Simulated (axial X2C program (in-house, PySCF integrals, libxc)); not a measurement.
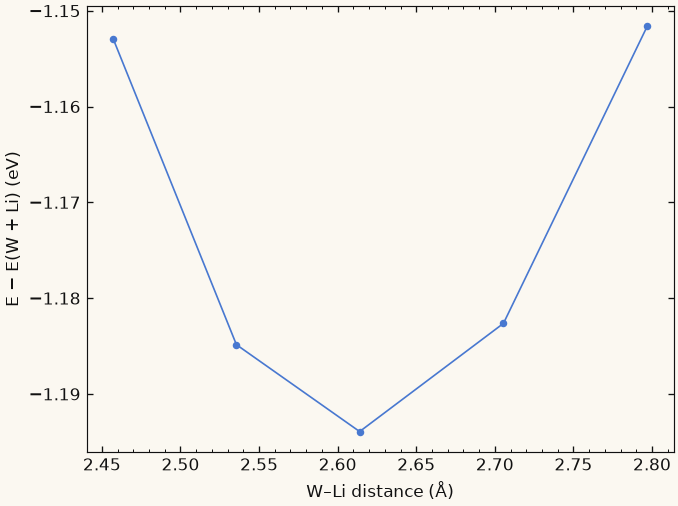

**Figure 1.** Energy at 5 bond lengths, for one set of occupations held fixed; the line joins the points. A polynomial of degree 3 through 5 points gives rₑ = 2.613 Å, ωₑ = 343.9 cm⁻¹ and Bₑ = 0.3654 cm⁻¹. The minimum lies 1.19 eV below W + Li, each computed as one determinant at the same level.

WLi: relativistic diatomic calculation

WLi, single determinant with Ω = 5/2. Computed at this level: PBE0, two-component X2C with atomic mean-field Coulomb and Gaunt terms, W dyall-cv3z, Li dyall-cv3z (cores contracted) (axial X2C program (in-house, PySCF integrals, libxc)).

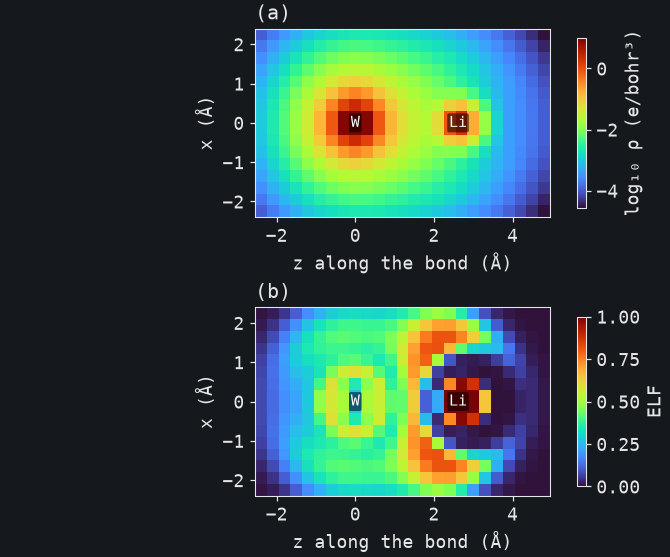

**Figure 2.** (a) electron density on a logarithmic scale; (b) electron localisation function, in a plane that holds the axis, at 2.61 Å, on points 0.3 Å apart (one half computed, the other mirrored); the structure near the nuclei is finer than these points.

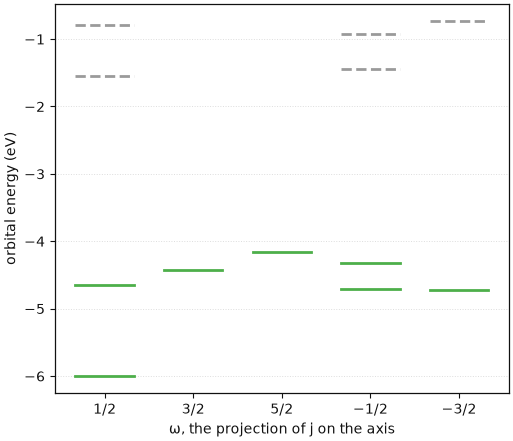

**Figure 3.** Orbital energies near the frontier at 2.61 Å, filled (solid) and empty (dashed). The highest filled spinor (5/2; 100 % W d) lies at −4.16 eV, the lowest empty one (1/2; 40 % Li s, 38 % W p) at −1.55 eV.

These pictures come from the run below.

**The input**
```
{"zs": [74, 3], "q": 0, "bas": ["dyall-cv3z", "dyall-cv3z"], "levels": ["PBE0", "HF", "r2SCAN0"], "cc": true, "r0": 2.7, "thr": -1.0, "nmax": 90, "npts": 10, "nst": 2, "ntry": 6}
```

The line is the task of a batch: nuclear charges, charge, bases, the levels to run, a first guess of the distance and further settings. This report covers PBE0 with spin-orbit coupling. The log is that of the reference distance 2.614 Å, started from orbitals converged before.

The run was one of a batch that the task file lists, launched with:
```bash
python <driver script> task.json out
```

**Output**
```
two-component X2C + atomic mean field  PBE0
basis functions 226  fitting functions 1078  grid points 5085
iter        total energy     max residual
   1     -16149.737925391     6.85e-05
   2     -16149.737925398     1.67e-05
converged
one-electron -22239.76401608  Coulomb 6389.49633234  exact exchange -81.30125086  xc functional -249.10344638  nuclear repulsion 44.94159940  atomic mean-field constant -14.00714382
```

**The points of the curve**

```tsv
R (Å)	E (hartree)	dipole (D; origin at the first atom, positive when the second is positive)	highest filled (eV)	lowest empty (eV)
2.457	−16149.736419	3.78	−4.22	−1.51
2.536	−16149.737592	3.89	−4.19	−1.53
2.614	−16149.737925	3.99	−4.16	−1.55
2.705	−16149.737510	4.10	−4.14	−1.59
2.797	−16149.736371	4.19	−4.13	−1.62
```

**Key numbers**

- outcome: converged
- bond length rₑ: 2.613 Å
- ωₑ: 343.9 cm⁻¹
- energy at the minimum: −16149.73793 hartree
- depth below the fragments: 1.19 eV
- hardware: 1 thread of Arm Neoverse V1, 24 GiB of memory available, shared host
- wall time: 12 s
- peak memory: 0.54 GiB

**Remarks**

To bear in mind: 5 of the 10 points asked for were kept.
